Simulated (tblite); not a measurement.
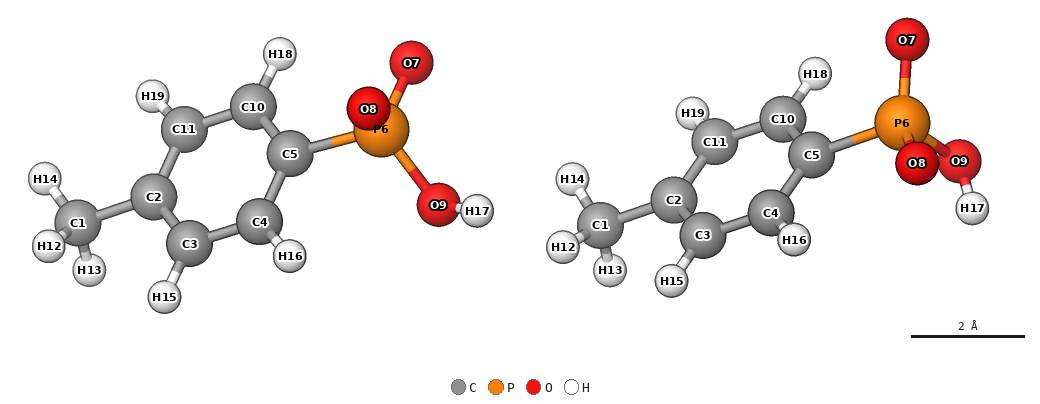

Two geometries of C₇H₈O₃P (charge −1), drawn at one scale. One is the start of a relaxation, the other its converged end. Style: ball-and-stick. Shown at a tilt.

Level of theory: tblite 0.8.0, GFN2-xTB geometry optimisation, gas phase. 

### Which one is relaxed?

The right one is the relaxed one. Over 162 geometry steps the energy falls by 27.0 kcal/mol. The largest move after the best rigid fit is that of O8, 1.10 Å. Largest moves by element: O 1.10 Å, H 1.06 Å, C 0.40 Å, P 0.26 Å. Among the contacts that change: P6–O8 1.682 → 1.492 Å, C5–P6 1.798 → 1.848 Å, O9–H17 0.979 → 0.955 Å, P6–O7 1.504 → 1.483 Å. Bond angles that change, for instance: P6–O9–H17 113.7° → 102.1°, O7–P6–O8 111.2° → 122.0°, C5–P6–O9 107.4° → 98.0°. Groups turn about C5–P6 by about 55°, P6–O9 by about 55°. The run took 1.4 s on 1 thread of Arm Neoverse V1 (shared host).
